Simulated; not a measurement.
## Ligand exchange: Ge(CH3)(OH)3 + Ta(OH)3O → Ge(OH)4 + Ta(CH3)(OH)2O

Species: Ge(CH3)(OH)3, singlet; Ta(OH)3O, singlet; Ge(OH)4, singlet; Ta(CH3)(OH)2O, singlet. The partners trade CH3 for OH: Ge–CH3 and Ta–OH bonds give way to Ge–OH and Ta–CH3.

Shapes, held fixed at every level: PBE0-D4/def2-TZVP. Flexible molecules stand in one conformer, not always the lowest. Programs: an electronic-structure code. The zero-point and thermal change to 298 K, harmonic and unscaled (PBE0-D4/def2-TZVP), is +1.3 kJ/mol.

```json
{"level": "PBE-D4/def2-TZVPP", "kind": "GGA", "ΔH(298 K) (kJ/mol)": "+63.3", "less CCSD(T)/def2-TZVPP": "+9.1", "core time (sum over the molecules)": "36 s"}
{"level": "PBE0-D4/def2-TZVPP", "kind": "global hybrid", "ΔH(298 K) (kJ/mol)": "+61.0", "less CCSD(T)/def2-TZVPP": "+6.8", "core time (sum over the molecules)": "45 s"}
{"level": "r2SCAN0-D4/def2-TZVPP", "kind": "global hybrid", "ΔH(298 K) (kJ/mol)": "+59.7", "less CCSD(T)/def2-TZVPP": "+5.5", "core time (sum over the molecules)": "73 s"}
{"level": "MP2/def2-TZVPP", "kind": "perturbation theory", "ΔH(298 K) (kJ/mol)": "+58.2", "less CCSD(T)/def2-TZVPP": "+4.0", "core time (sum over the molecules)": "–"}
{"level": "CCSD(T)/def2-SVP", "kind": "coupled cluster or CI", "ΔH(298 K) (kJ/mol)": "+53.2", "less CCSD(T)/def2-TZVPP": "-1.0", "core time (sum over the molecules)": "2.6 min"}
{"level": "CCSD/def2-SVP", "kind": "coupled cluster or CI", "ΔH(298 K) (kJ/mol)": "+52.7", "less CCSD(T)/def2-TZVPP": "-1.5", "core time (sum over the molecules)": "–"}
{"level": "CCSD(T)/def2-TZVPP", "kind": "coupled cluster or CI", "ΔH(298 K) (kJ/mol)": "+54.2", "less CCSD(T)/def2-TZVPP": "0.0", "core time (sum over the molecules)": "62 min"}
```

The highest level, CCSD(T)/def2-TZVPP, gives ΔH(298 K) = +54.2 kJ/mol; the levels span +52.7 to +63.3. The column of differences is taken from that level and isn't an error. No measured value is set beside it here. For atoms past krypton def2 sets carry core potentials with scalar relativity. Relativity is left out for Ge. Outer-core shells of Ge, Ta are correlated, in sets that cover them unevenly. Core time is wall time times threads, on shared x86 and Arm servers, and rough.

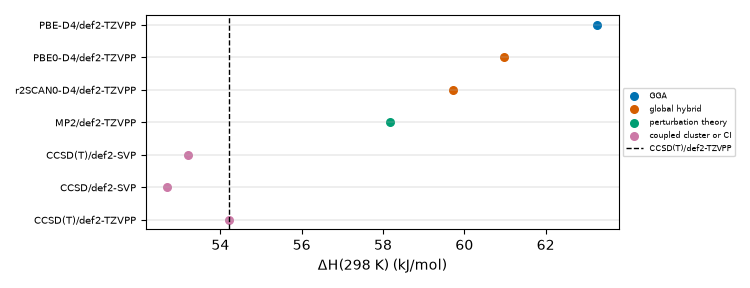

The values of the table, level by level.

Wall-clock times with 8 to 11 atoms in the input: PBE-D4/def2-TZVPP single point (4 runs), 1.7 to 3 s each; PBE0-D4/def2-TZVPP single point (4 runs), 1.9 to 3.7 s each; r2SCAN0-D4/def2-TZVPP single point (4 runs), 3.4 to 6.5 s each; CCSD(T)/def2-SVP single point (4 runs), 6.5 to 15 s each; PBE0-D4/def2-TZVP vibrational analysis (4 runs), 76 s to 3.3 min each; CCSD(T)/def2-TZVPP single point (4 runs), 2.5 to 6.1 min each. They ran on 4 threads of various AMD EPYC and Arm Neoverse processors. Launch command: `dft run in.yaml --threads 4 --pin off --events-out ev --progress --plain --max-ram 10444MiB`. The times give a sense of scale, and aren't a controlled comparison. The hosts were shared, and the program was a development build.
